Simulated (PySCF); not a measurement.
# Solver options tried on BiBr (triplet)

Aim: find out which solver settings change the answer for BiBr (triplet).

Program: PySCF 2.14.0. Level of theory: each script names its method and basis. These are calculated values, not measurements.

4 further runs of the same task are left out: 4 that didn't finish.

**1. Where the work starts**

BiBr (triplet): 2 atoms, charge 0, spin multiplicity 3.

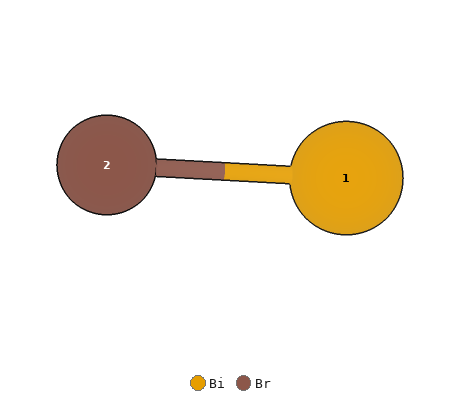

The starting geometry (bismuth amber, bromine brown); atoms are numbered from 1 in the order of the file.

**2. The run that the others are compared with**

input.py

```python
from pyscf import gto, scf

mol = gto.M(
    atom='Bi 0 0 0; Br 0 0 2.575',
    basis='sbkjc',
    ecp={'Bi': 'sbkjc', 'Br': 'sbkjc'},
    charge=0,
    spin=2,
    verbose=3,
)
mf = scf.UHF(mol)
mf.kernel()
mf.mulliken_pop()
mf.dip_moment()
print('orbital energies (hartree):', [e[max(0, n-3):n+3].round(4) for e, n in zip(mf.mo_energy, mol.nelec)])
```

Run with:

```sh
$ OMP_NUM_THREADS=1 python input.py
```

Its log is not repeated here.

It gives: E(SCF) = -18.484280 Eh, ⟨S²⟩ = 2.014, μ = 4.21 D.

The bond length is a typed value, not an optimised one. The triplet is typed in the script; nothing here shows that it is the ground state.

**3. Damping 0.2**

Run 1 changes damping: none → 0.2.

Changes to input.py since step 2:

```diff
@@ -11,2 +11,4 @@
 mf = scf.UHF(mol)
+mf.damp = 0.2
+mf.diis_start_cycle = 8
 mf.kernel()
```

Run with:

```sh
$ OMP_NUM_THREADS=1 python input.py
```

The program printed:

```text
WARN: HOMO -0.0879222804745485 >= LUMO -0.0879222804745489

converged SCF energy = -18.4842800718943  <S^2> = 2.0142571  2S+1 = 3.0094897
 ** Mulliken pop       alpha | beta **
pop of  0 Bi 6s        0.94966 | 0.95451
pop of  0 Bi 7s        0.06589 | 0.03600
pop of  0 Bi 6px       0.90398 | 0.02412
pop of  0 Bi 6py       0.90398 | 0.02412
pop of  0 Bi 6pz       0.35107 | 0.24783
pop of  0 Bi 7px       0.09997 | 0.00225
pop of  0 Bi 7py       0.09997 | 0.00225
pop of  0 Bi 7pz      -0.02416 | -0.01983
pop of  1 Br 4s        0.86238 | 0.86134
pop of  1 Br 5s        0.12682 | 0.13040
pop of  1 Br 4px       0.75538 | 0.71824
pop of  1 Br 4py       0.75538 | 0.71824
pop of  1 Br 4pz       0.54798 | 0.64355
pop of  1 Br 5px       0.24068 | 0.25538
pop of  1 Br 5py       0.24068 | 0.25538
pop of  1 Br 5pz       0.12036 | 0.14620
In total             7.00000 | 5.00000
 ** Mulliken atomic charges   ( Nelec_alpha | Nelec_beta ) **
charge of  0Bi =      0.37840  (     3.35034      1.27126 )
charge of  1Br =     -0.37840  (     3.64966      3.72874 )
Dipole moment(X, Y, Z, Debye): -0.00000,  0.00000, -4.20672
orbital energies (hartree): [array([-0.4222, -0.3283, -0.3283,  0.0099,  0.1695,  0.1695]), array([-0.4148, -0.405 , -0.405 , -0.0017, -0.0017,  0.0384])]
```

It took 0.55 s on 1 thread of Arm Neoverse V2, shared host.

Result: E(SCF) = -18.484280 Eh (no change), ⟨S²⟩ = 2.014, μ = 4.21 D.

The script also starts DIIS later, which adds to the count of cycles.

**4. Second-order solver on**

Run 2 changes second-order solver: off → on.

Changes to input.py since step 2:

```diff
@@ -11,2 +11,3 @@
 mf = scf.UHF(mol)
+mf = mf.newton()
 mf.kernel()
```

Run with:

```sh
$ OMP_NUM_THREADS=1 python input.py
```

The program printed:

```text
converged SCF energy = -18.484280071642  <S^2> = 2.0142468  2S+1 = 3.0094829
 ** Mulliken pop       alpha | beta **
pop of  0 Bi 6s        0.94966 | 0.95451
pop of  0 Bi 7s        0.06590 | 0.03599
pop of  0 Bi 6px       0.90397 | 0.02413
pop of  0 Bi 6py       0.90397 | 0.02413
pop of  0 Bi 6pz       0.35104 | 0.24786
pop of  0 Bi 7px       0.09997 | 0.00225
pop of  0 Bi 7py       0.09997 | 0.00225
pop of  0 Bi 7pz      -0.02416 | -0.01983
pop of  1 Br 4s        0.86238 | 0.86134
pop of  1 Br 5s        0.12682 | 0.13040
pop of  1 Br 4px       0.75538 | 0.71824
pop of  1 Br 4py       0.75538 | 0.71824
pop of  1 Br 4pz       0.54800 | 0.64353
pop of  1 Br 5px       0.24067 | 0.25538
pop of  1 Br 5py       0.24067 | 0.25538
pop of  1 Br 5pz       0.12036 | 0.14620
In total             7.00000 | 5.00000
 ** Mulliken atomic charges   ( Nelec_alpha | Nelec_beta ) **
charge of  0Bi =      0.37840  (     3.35032      1.27128 )
charge of  1Br =     -0.37840  (     3.64968      3.72872 )
Dipole moment(X, Y, Z, Debye):  0.00000,  0.00000, -4.20669
orbital energies (hartree): [array([-0.4222, -0.3283, -0.3283,  0.0099,  0.1695,  0.1695]), array([-0.4148, -0.405 , -0.405 , -0.0017, -0.0017,  0.0384])]
```

It took 0.65 s on 1 thread of Arm Neoverse V2, shared host.

Result: E(SCF) = -18.484280 Eh (no change), ⟨S²⟩ = 2.014, μ = 4.21 D.

**5. Smearing width 0.01 hartree**

Run 3 changes smearing width: none → 0.01 hartree.

Changes to input.py since step 2:

```diff
@@ -11,2 +11,3 @@
 mf = scf.UHF(mol)
+mf = scf.addons.smearing_(mf, sigma=0.01, method='fermi')
 mf.kernel()
```

Run with:

```sh
$ OMP_NUM_THREADS=1 python input.py
```

The program printed:

```text
converged SCF energy = -18.3162857952006  <S^2> = -1.5987212e-14  2S+1 = 1
 ** Mulliken pop       alpha | beta **
pop of  0 Bi 6s        0.95431 | 0.95431
pop of  0 Bi 7s        0.05100 | 0.05100
pop of  0 Bi 6px       0.42729 | 0.42729
pop of  0 Bi 6py       0.42729 | 0.42729
pop of  0 Bi 6pz       0.28938 | 0.28938
pop of  0 Bi 7px       0.10771 | 0.10771
pop of  0 Bi 7py       0.10771 | 0.10771
pop of  0 Bi 7pz      -0.02481 | -0.02481
pop of  1 Br 4s        0.86347 | 0.86347
pop of  1 Br 5s        0.12684 | 0.12684
pop of  1 Br 4px       0.72650 | 0.72650
pop of  1 Br 4py       0.72650 | 0.72650
pop of  1 Br 4pz       0.60849 | 0.60849
pop of  1 Br 5px       0.23850 | 0.23850
pop of  1 Br 5py       0.23850 | 0.23850
pop of  1 Br 5pz       0.13133 | 0.13133
In total             6.00000 | 6.00000
 ** Mulliken atomic charges   ( Nelec_alpha | Nelec_beta ) **
charge of  0Bi =      0.32025  (     2.33987      2.33987 )
charge of  1Br =     -0.32025  (     3.66013      3.66013 )
Dipole moment(X, Y, Z, Debye):  0.00000,  0.00000, -3.50069
orbital energies (hartree): [array([-0.4244, -0.1713, -0.1713,  0.0155,  0.1843,  0.1843]), array([-0.4333, -0.4244, -0.4244, -0.1713, -0.1713,  0.0155])]
```

Wall time 0.57 s (1 thread of Arm Neoverse V2, shared host).

This run: E(SCF) = -18.316286 Eh, ⟨S²⟩ = 0.000, μ = 3.50 D.

Smearing with one chemical potential does not keep the typed spin. The energy is that at the smeared occupations, without the entropy term. Smearing with one chemical potential need not keep the typed spin, and ⟨S²⟩ has no meaning at fractional occupations. Both spins end with the same levels: the smearing has lost the typed open shell.

**6. Point-group symmetry on**

Run 4 changes point-group symmetry: off → on.

Changes to input.py since step 2:

```diff
@@ -8,2 +8,3 @@
     spin=2,
+    symmetry=True,
     verbose=3,
```

Run with:

```sh
$ OMP_NUM_THREADS=1 python input.py
```

The program printed:

```text
converged SCF energy = -18.484280071892  <S^2> = 2.0142567  2S+1 = 3.0094895
 ** Mulliken pop       alpha | beta **
pop of  0 Bi 6s        0.94966 | 0.95451
pop of  0 Bi 7s        0.06589 | 0.03600
pop of  0 Bi 6px       0.90398 | 0.02412
pop of  0 Bi 6py       0.90398 | 0.02412
pop of  0 Bi 6pz       0.35107 | 0.24783
pop of  0 Bi 7px       0.09997 | 0.00225
pop of  0 Bi 7py       0.09997 | 0.00225
pop of  0 Bi 7pz      -0.02416 | -0.01983
pop of  1 Br 4s        0.86238 | 0.86134
pop of  1 Br 5s        0.12682 | 0.13040
pop of  1 Br 4px       0.75538 | 0.71824
pop of  1 Br 4py       0.75538 | 0.71824
pop of  1 Br 4pz       0.54799 | 0.64355
pop of  1 Br 5px       0.24068 | 0.25538
pop of  1 Br 5py       0.24068 | 0.25538
pop of  1 Br 5pz       0.12036 | 0.14620
In total             7.00000 | 5.00000
 ** Mulliken atomic charges   ( Nelec_alpha | Nelec_beta ) **
charge of  0Bi =      0.37840  (     3.35034      1.27126 )
charge of  1Br =     -0.37840  (     3.64966      3.72874 )
Dipole moment(X, Y, Z, Debye):  0.00000,  0.00000, -4.20673
orbital energies (hartree): [array([-0.4222, -0.3283, -0.3283,  0.0099,  0.1695,  0.1695]), array([-0.4148, -0.405 , -0.405 , -0.0017, -0.0017,  0.0384])]
```

Wall time 0.55 s (1 thread of Arm Neoverse V2, shared host).

Outcome: E(SCF) = -18.484280 Eh (no change), ⟨S²⟩ = 2.014, μ = 4.21 D.

**7. Damping 0.8**

Run 5 changes damping: none → 0.8.

Changes to input.py since step 2:

```diff
@@ -11,2 +11,4 @@
 mf = scf.UHF(mol)
+mf.damp = 0.8
+mf.diis_start_cycle = 8
 mf.kernel()
```

Run with:

```sh
$ OMP_NUM_THREADS=1 python input.py
```

The program printed:

```text
converged SCF energy = -18.4842800718953  <S^2> = 2.0142574  2S+1 = 3.0094899
 ** Mulliken pop       alpha | beta **
pop of  0 Bi 6s        0.94966 | 0.95451
pop of  0 Bi 7s        0.06589 | 0.03600
pop of  0 Bi 6px       0.90397 | 0.02412
pop of  0 Bi 6py       0.90397 | 0.02412
pop of  0 Bi 6pz       0.35107 | 0.24783
pop of  0 Bi 7px       0.09997 | 0.00225
pop of  0 Bi 7py       0.09997 | 0.00225
pop of  0 Bi 7pz      -0.02416 | -0.01983
pop of  1 Br 4s        0.86238 | 0.86134
pop of  1 Br 5s        0.12682 | 0.13040
pop of  1 Br 4px       0.75538 | 0.71824
pop of  1 Br 4py       0.75538 | 0.71824
pop of  1 Br 4pz       0.54798 | 0.64355
pop of  1 Br 5px       0.24068 | 0.25538
pop of  1 Br 5py       0.24068 | 0.25538
pop of  1 Br 5pz       0.12035 | 0.14621
In total             7.00000 | 5.00000
 ** Mulliken atomic charges   ( Nelec_alpha | Nelec_beta ) **
charge of  0Bi =      0.37840  (     3.35035      1.27126 )
charge of  1Br =     -0.37840  (     3.64965      3.72874 )
Dipole moment(X, Y, Z, Debye): -0.00000,  0.00000, -4.20672
orbital energies (hartree): [array([-0.4222, -0.3283, -0.3283,  0.0099,  0.1695,  0.1695]), array([-0.4148, -0.405 , -0.405 , -0.0017, -0.0017,  0.0384])]
```

Wall time 0.55 s (1 thread of Arm Neoverse V2, shared host).

Outcome: E(SCF) = -18.484280 Eh (no change), ⟨S²⟩ = 2.014, μ = 4.21 D.

The script also starts DIIS later, which adds to the count of cycles.

**8. Side by side**

```tsv
run	E(SCF) (hartree)	from base (eV)	SCF dipole (D)
base	-18.484280	0	4.21
damping 0.2	-18.484280	0.0000	4.21
second-order solver on	-18.484280	0.0000	4.21
smearing width 0.01 hartree	-18.316286	not comparable	3.50
point-group symmetry on	-18.484280	0.0000	4.21
damping 0.8	-18.484280	0.0000	4.21
```

Wall time on 1 thread of Arm Neoverse V2, shared host, start-up included: base 0.59 s; damping 0.2 0.55 s; second-order solver on 0.65 s; smearing width 0.01 hartree 0.57 s; point-group symmetry on 0.55 s; damping 0.8 0.55 s.

**Reading.** No change of the SCF energy comes from damping 0.2 or second-order solver on or point-group symmetry on or damping 0.8.
